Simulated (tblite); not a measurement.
# Geometry relaxation, with input and output: C$_{4}$H$_{10}$Al$_{2}$Cl$_{2}$O

System: C$_{4}$H$_{10}$Al$_{2}$Cl$_{2}$O, SMILES O=CCC[CH2][AlH-]1[Cl+][AlH2-][Cl+]1.
Method: GFN2-xTB geometry optimisation, gas phase (tblite 0.8.0).

It belongs to a series of runs on one base structure; here: CH2 inserted into a C-C bond.

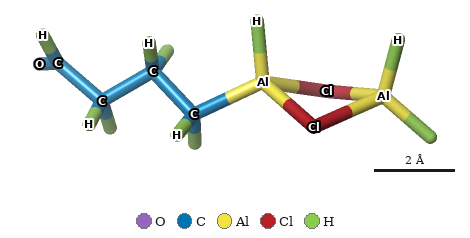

*The input geometry (stick view, seen at a tilt). Sticks mark near contacts.*

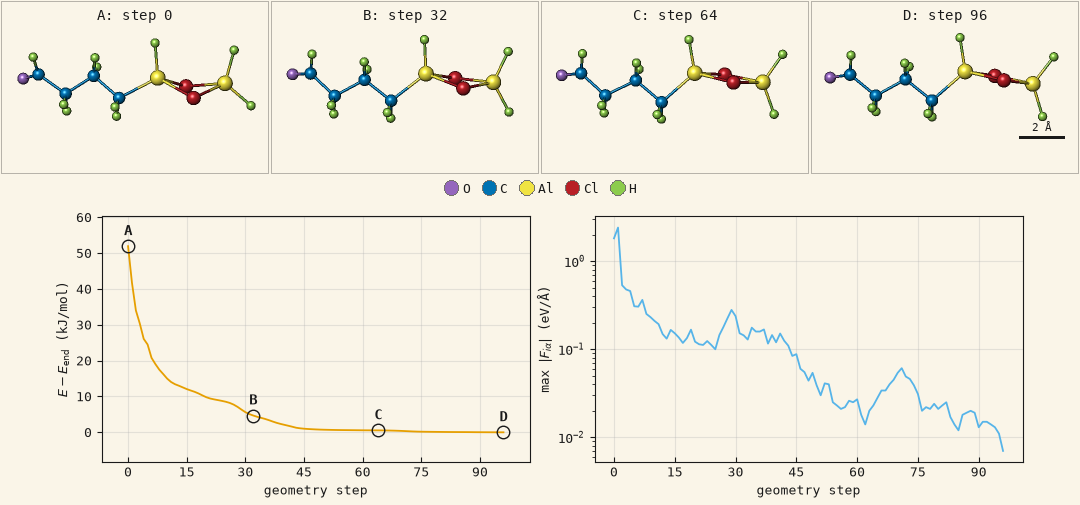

*Frames of the relaxation (ball-and-stick view, seen on its broad side) above the curves, on which the letters mark them (steps are counted from 0).*

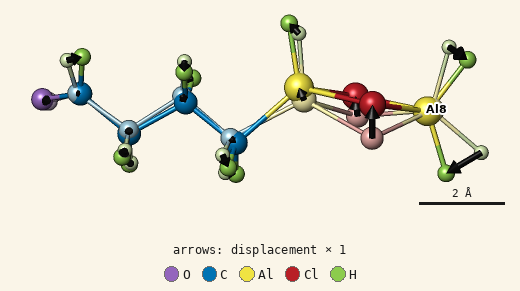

*Start (faint) and end (solid) with the displacements as black arrows, at true length (ball-and-stick view, seen on its broad side). The two geometries are laid on each other by the best rigid fit.*

Over 96 geometry steps the energy falls by 51.9 kJ/mol. Largest force component: 1.8 eV/Å at the start, 0.007 eV/Å at the end. H19 moves most after the best rigid fit: 0.98 Å. Largest moves by element: H 0.98 Å, Cl 0.81 Å, Al 0.33 Å, O 0.24 Å, C 0.20 Å. Distances before and after: Cl7–Al8 2.243 → 2.177 Å, Al6–H17 1.600 → 1.542 Å, Al8–Cl9 2.233 → 2.188 Å, C3–H12 1.131 → 1.092 Å. Among the angles that change: C4–C5–Al6 110.5° → 99.9°, C5–Al6–H17 112.1° → 122.5°, H18–Al8–H19 116.2° → 125.3°. (Atoms are counted from 1 in the order of the input.)

The input and output of the run follow.

The input
```
{"job": {"kind": "relax", "xc": "GFN2-xTB", "basis": "xTB"}, "charge": 0, "multiplicity": 1}
O     -4.381300    -0.418900    -1.542100
C     -3.778700     0.036700    -0.569300
C     -2.524700    -0.645000    -0.057400
C     -1.313100     0.210100    -0.300900
C     -0.129100    -0.595000     0.277100
Al     1.545300     0.412800     0.086200
Cl     2.956500    -0.238500    -1.492300
Al     4.593300     0.345800    -0.073700
Cl     3.127600    -0.068600     1.559400
H     -4.123800     0.939400    -0.024200
H     -2.646400    -0.906400     1.006200
H     -2.365800    -1.574000    -0.683500
H     -1.140100     0.394900    -1.351300
H     -1.370100     1.175800     0.278200
H     -0.133800    -1.562600    -0.275100
H     -0.353000    -0.784400     1.334500
H      1.293100     1.991000     0.005400
H      4.882100     1.891800    -0.104200
H      5.852100    -0.595900    -0.065200
```

The first line tells a small driver script what to run in tblite; the rest is the geometry in Å.

Launched with:
```bash
OMP_NUM_THREADS=1 python <driver script> task.json out
```

The program's output
```
step      E/eV     max force
  0    -792.28719    2.375
  1    -792.39317    2.946
  2    -792.47300    0.671
  3    -792.51080    0.636
  4    -792.55520    0.482
  5    -792.57162    0.378
  6    -792.61017    0.481
  7    -792.62838    0.470
  8    -792.64449    0.258
  9    -792.65716    0.243
 10    -792.67020    0.268
 11    -792.68001    0.244
 12    -792.68638    0.155
 13    -792.69081    0.157
 14    -792.69563    0.224
 15    -792.70047    0.226
 16    -792.70451    0.153
 17    -792.70833    0.143
 18    -792.71306    0.185
 19    -792.71867    0.232
 20    -792.72399    0.177
 21    -792.72776    0.137
 22    -792.73025    0.114
 23    -792.73241    0.144
 24    -792.73465    0.128
 25    -792.73717    0.107
 26    -792.74053    0.152
 27    -792.74537    0.211
 28    -792.75197    0.270
 29    -792.75982    0.294
 30    -792.76727    0.246
 31    -792.77274    0.165
 32    -792.77691    0.154
 33    -792.78054    0.138
 34    -792.78361    0.180
 35    -792.78671    0.161
 36    -792.79033    0.189
 37    -792.79438    0.179
 38    -792.79814    0.118
 39    -792.80124    0.147
 40    -792.80394    0.143
 41    -792.80662    0.167
 42    -792.80939    0.131
 43    -792.81231    0.112
 44    -792.81393    0.107
 45    -792.81509    0.100
 46    -792.81591    0.068
 47    -792.81656    0.064
 48    -792.81714    0.053
 49    -792.81763    0.055
 50    -792.81799    0.043
 51    -792.81827    0.037
 52    -792.81853    0.041
 53    -792.81876    0.040
 54    -792.81894    0.028
 55    -792.81907    0.025
 56    -792.81917    0.026
 57    -792.81928    0.025
 58    -792.81940    0.026
 59    -792.81952    0.026
 60    -792.81963    0.031
 61    -792.81972    0.024
 62    -792.81979    0.017
 63    -792.81985    0.020
 64    -792.81992    0.028
 65    -792.82003    0.041
 66    -792.82018    0.046
 67    -792.82041    0.039
 68    -792.82070    0.042
 69    -792.82106    0.050
 70    -792.82150    0.065
 71    -792.82202    0.077
 72    -792.82258    0.064
 73    -792.82309    0.050
 74    -792.82348    0.051
 75    -792.82374    0.035
 76    -792.82392    0.026
 77    -792.82406    0.029
 78    -792.82418    0.025
 79    -792.82430    0.027
 80    -792.82442    0.023
 81    -792.82454    0.028
 82    -792.82464    0.029
 83    -792.82472    0.021
 84    -792.82478    0.017
 85    -792.82483    0.014
 86    -792.82488    0.019
 87    -792.82495    0.020
 88    -792.82505    0.022
 89    -792.82516    0.022
 90    -792.82523    0.018
 91    -792.82529    0.016
 92    -792.82534    0.015
 93    -792.82540    0.015
 94    -792.82545    0.015
 95    -792.82548    0.012
 96    -792.82550    0.009
```

Trajectory as extended XYZ (Å, eV, eV/Å), 5 of the 97 frames kept, from step=0 to step=96
```
19
Properties=species:S:1:pos:R:3:forces:R:3 step=0 energy=-792.28719
O    -4.3813   -0.4189   -1.5421    0.8470   1.2670   1.8210
C    -3.7787    0.0367   -0.5693   -0.7490  -1.5640  -1.6170
C    -2.5247   -0.6450   -0.0574   -1.0320  -0.6070  -0.8980
C    -1.3131    0.2101   -0.3009    0.9620   0.6950   1.5840
C    -0.1291   -0.5950    0.2771    0.2840  -0.3220  -0.5360
Al    1.5453    0.4128    0.0862   -0.1850   0.6720   0.0350
Cl    2.9565   -0.2385   -1.4923    0.2860   0.2920   0.0270
Al    4.5933    0.3458   -0.0737    0.1580  -0.0240   0.0880
Cl    3.1276   -0.0686    1.5594    0.2050   0.2420  -0.0710
H    -4.1238    0.9394   -0.0242    0.1350  -0.2080  -0.2210
H    -2.6464   -0.9064    1.0062    0.0970   0.1410  -0.3830
H    -2.3658   -1.5740   -0.6835   -0.4470   0.6820   0.8000
H    -1.1401    0.3949   -1.3513   -0.1620   0.2350  -0.1840
H    -1.3701    1.1758    0.2782   -0.0690  -0.6600  -0.7710
H    -0.1338   -1.5626   -0.2751   -0.0040   0.1300   0.5310
H    -0.3530   -0.7844    1.3345   -0.0110  -0.3030  -0.0870
H     1.2931    1.9910    0.0054    0.4410  -0.4510  -0.0340
H     4.8821    1.8918   -0.1042   -0.2370  -0.2460  -0.0560
H     5.8521   -0.5959   -0.0652   -0.5210   0.0320  -0.0280
19
Properties=species:S:1:pos:R:3:forces:R:3 step=24 energy=-792.73465
O    -4.4469   -0.2909   -1.5380   -0.0220   0.0120   0.0120
C    -3.7621    0.0551   -0.6180    0.1120   0.0300   0.0540
C    -2.5785   -0.7054   -0.0895   -0.0430  -0.0360  -0.0130
C    -1.2771    0.0986   -0.2382   -0.0280   0.0190  -0.0050
C    -0.0505   -0.6686    0.2859   -0.0430  -0.0340  -0.0130
Al    1.5292    0.5197    0.0907    0.0640  -0.0440   0.0170
Cl    2.9559   -0.0253   -1.5303   -0.0380   0.0750   0.0580
Al    4.5170    0.4106   -0.0661    0.0660  -0.0490   0.0100
Cl    3.1149    0.1693    1.5944   -0.0290   0.0680  -0.0360
H    -3.9585    1.0101   -0.0860    0.0390  -0.0400  -0.0200
H    -2.7528   -0.9243    0.9684    0.0190   0.0370  -0.0310
H    -2.5018   -1.6465   -0.6380    0.0450  -0.0090   0.0180
H    -1.1379    0.3453   -1.2933    0.0450  -0.0260  -0.0310
H    -1.3676    1.0484    0.2936   -0.0300   0.0200   0.0600
H     0.0068   -1.6315   -0.2405   -0.0030  -0.0200  -0.0430
H    -0.2333   -0.9383    1.3379   -0.0280   0.0170  -0.0020
H     1.4992    2.0581   -0.0329   -0.1070   0.0540  -0.0150
H     4.9393    1.8993   -0.1494   -0.0200  -0.0520  -0.0180
H     5.4947   -0.7746   -0.0431    0.0010  -0.0220  -0.0020
19
Properties=species:S:1:pos:R:3:forces:R:3 step=48 energy=-792.81714
O    -4.4618   -0.2322   -1.4549   -0.0340  -0.0240  -0.0190
C    -3.6692    0.1023   -0.6221    0.0410   0.0190   0.0120
C    -2.5364   -0.7345   -0.1064   -0.0190  -0.0370   0.0010
C    -1.2094    0.0198   -0.2126    0.0170   0.0180   0.0090
C     0.0002   -0.7809    0.2977    0.0240   0.0020   0.0100
Al    1.3858    0.6345    0.1295   -0.0100  -0.0220   0.0000
Cl    2.8553    0.2836   -1.4964   -0.0150  -0.0070  -0.0230
Al    4.4996    0.3715   -0.0742    0.0340   0.0170  -0.0040
Cl    3.0627    0.6243    1.5532    0.0000  -0.0070   0.0380
H    -3.7117    1.1125   -0.1657   -0.0010  -0.0060   0.0130
H    -2.7374   -0.9573    0.9449    0.0030  -0.0110   0.0130
H    -2.4939   -1.6719   -0.6618    0.0040  -0.0320  -0.0190
H    -1.0396    0.3020   -1.2559    0.0180   0.0090  -0.0200
H    -1.2889    0.9525    0.3547    0.0150   0.0440   0.0180
H     0.1109   -1.6949   -0.3012   -0.0440   0.0300  -0.0020
H    -0.2112   -1.1276    1.3188   -0.0180   0.0040  -0.0180
H     1.0108    2.1231   -0.0256    0.0060   0.0030  -0.0100
H     5.2640    1.6982   -0.2451    0.0120   0.0060  -0.0110
H     5.1605   -1.0158    0.0307   -0.0320  -0.0060   0.0110
19
Properties=species:S:1:pos:R:3:forces:R:3 step=72 energy=-792.82258
O    -4.5001   -0.2919   -1.4105    0.0360   0.0210   0.0490
C    -3.6829    0.0660   -0.6100    0.0090  -0.0090  -0.0110
C    -2.5106   -0.7425   -0.1382   -0.0050  -0.0050   0.0100
C    -1.2094    0.0616   -0.1962   -0.0160  -0.0150   0.0050
C     0.0029   -0.7450    0.2986    0.0160   0.0220  -0.0010
Al    1.3935    0.6632    0.1244   -0.0190  -0.0300   0.0000
Cl    2.8472    0.2617   -1.5034    0.0300   0.0040   0.0400
Al    4.4889    0.3444   -0.0710   -0.0120  -0.0090   0.0020
Cl    3.0637    0.6788    1.5554    0.0010   0.0000  -0.0210
H    -3.7342    1.0748   -0.1488   -0.0100  -0.0380  -0.0120
H    -2.6948   -1.0275    0.9022   -0.0480   0.0040  -0.0090
H    -2.4305   -1.6532   -0.7349   -0.0040   0.0120  -0.0120
H    -1.0329    0.3930   -1.2252    0.0150   0.0050   0.0260
H    -1.3147    0.9644    0.4148   -0.0100   0.0110  -0.0230
H     0.1003   -1.6475   -0.3202    0.0030   0.0170   0.0240
H    -0.2128   -1.1067    1.3138    0.0120  -0.0060  -0.0370
H     1.0288    2.1503   -0.0584    0.0000   0.0120  -0.0110
H     5.3049    1.6316   -0.2909    0.0080   0.0050  -0.0060
H     5.0830   -1.0662    0.1061   -0.0050  -0.0020  -0.0110
19
Properties=species:S:1:pos:R:3:forces:R:3 step=96 energy=-792.82550
O    -4.5348   -0.3376   -1.3768    0.0020   0.0050  -0.0020
C    -3.7027    0.0321   -0.5981   -0.0050   0.0000  -0.0010
C    -2.5020   -0.7554   -0.1670   -0.0070  -0.0040   0.0000
C    -1.2269    0.0903   -0.1702   -0.0050  -0.0040   0.0030
C     0.0049   -0.6966    0.3075    0.0040  -0.0010  -0.0030
Al    1.4006    0.7013    0.1094    0.0050   0.0040  -0.0070
Cl    2.8650    0.2382   -1.4938    0.0070   0.0000   0.0000
Al    4.5008    0.3097   -0.0590   -0.0020  -0.0010  -0.0020
Cl    3.0711    0.7318    1.5432   -0.0030   0.0020  -0.0010
H    -3.7700    1.0308   -0.1203    0.0020  -0.0020   0.0040
H    -2.6942   -1.1044    0.8527    0.0010   0.0030   0.0020
H    -2.3917   -1.6292   -0.8119    0.0070  -0.0030  -0.0030
H    -1.0439    0.4683   -1.1818   -0.0020  -0.0020   0.0060
H    -1.3704    0.9660    0.4706    0.0030   0.0040  -0.0010
H     0.1153   -1.5875   -0.3266   -0.0040  -0.0060  -0.0020
H    -0.1954   -1.0836    1.3151    0.0010   0.0070   0.0000
H     1.0574    2.1868   -0.1246   -0.0020  -0.0010   0.0040
H     5.3595    1.5640   -0.3092    0.0010  -0.0020   0.0020
H     5.0478   -1.1161    0.1485   -0.0030   0.0020   0.0010
```

Key numbers

- outcome: converged
- total energy: −792.8255 eV
- hardware: 1 CPU thread, shared host
- wall time: 2.1 s
- peak memory: 0.18 GiB

Hardware: one thread of Arm Neoverse N1. The machine was shared with other jobs.
